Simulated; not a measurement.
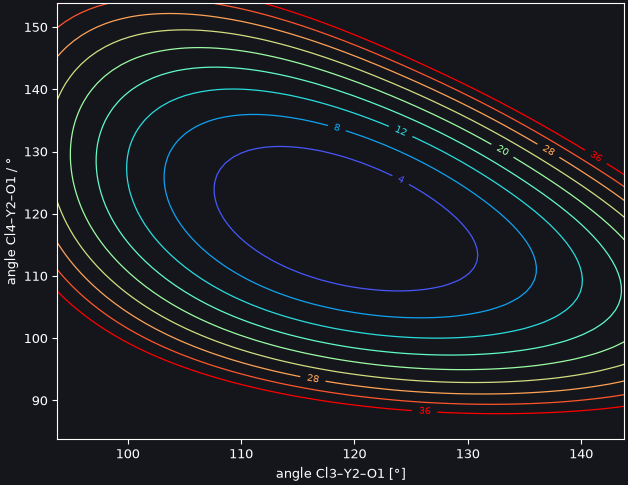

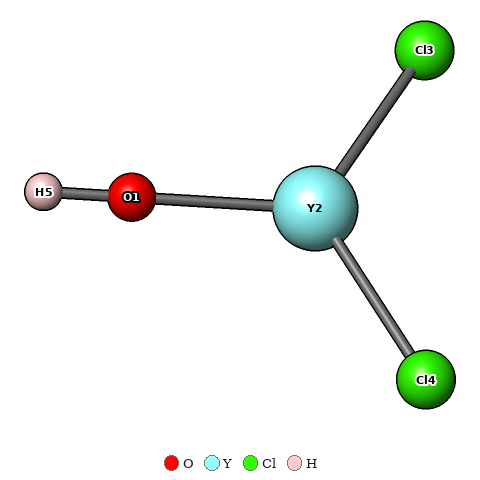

Energy landscape of Cl2HOY, SMILES [OH][Y]([Cl])[Cl]. The first coordinate is: angle Cl3–Y2–O1; the second: angle Cl4–Y2–O1. Nothing is relaxed (all other coordinates rigid). The scan uses a 7 × 7 grid. Points are written as (first, second). Energies are in kJ/mol, from the lowest grid point. All numbers below come from an electronic-structure code, RKS r2SCAN-D4/def2-TZVP.

The picture shows contour lines labelled in kJ/mol (none above 36). Between grid points the surface is interpolated. The second picture is the structure at the lowest point.

Q: Describe this landscape.

A: The lowest grid point is at (118.8°, 118.8°). No other kind of well shows on this grid. The highest grid point, (143.8°, 153.8°), lies 220 kJ/mol above the lowest. Round the minimum the valley is somewhat tilted: raising angle Cl3–Y2–O1 shifts the best value of angle Cl4–Y2–O1 downwards (coupling k₁₂/√(k₁₁k₂₂) about 0.5).

Grid values (kJ/mol):

```
angle Cl4–Y2–O1 ↓, angle Cl3–Y2–O1 →  93.8  102.2  110.5  118.8  127.2  135.5  143.8
                               153.8    36     31     34     48     75    124    220
                               142.2    26     16     15     20     34     58     99
                               130.5    22     10      4      5     12     25     47
                               118.8    26     11      3      0      3     10     23
                               107.2    36     20     10      5      5      8     16
                                95.5    56     40     29     22     19     20     24
                                83.8    90     74     62     55     50     49     51
```

The input of one point:

```yaml
crystal:
  periodic: [false, false, false]
  atoms:
    - { symbol: O, position_ang: [-1.116669, 0.946787, 0.20136] }
    - { symbol: "Y", position_ang: [0.385331, -0.3262, -0.071258] }
    - { symbol: Cl, position_ang: [2.695239, 0.460225, 0.308858] }
    - { symbol: Cl, position_ang: [-0.126927, -2.638225, -0.771854] }
    - { symbol: H, position_ang: [-1.838846, 1.559318, 0.333328] }
basis:
  gaussian: { orbitals: def2-TZVP }
hamiltonian:
  xc: r2scan
  dispersion: d4
output:
  forces: true
```

Each point was launched as `dft run input.yaml --threads 1 --pin off --max-ram 2560MiB --backend cpu --events-out ev --progress --plain --runs-dir out`. Time for the 49 points that were run: 10 min on 1 thread of Arm Neoverse V1 (shared host).
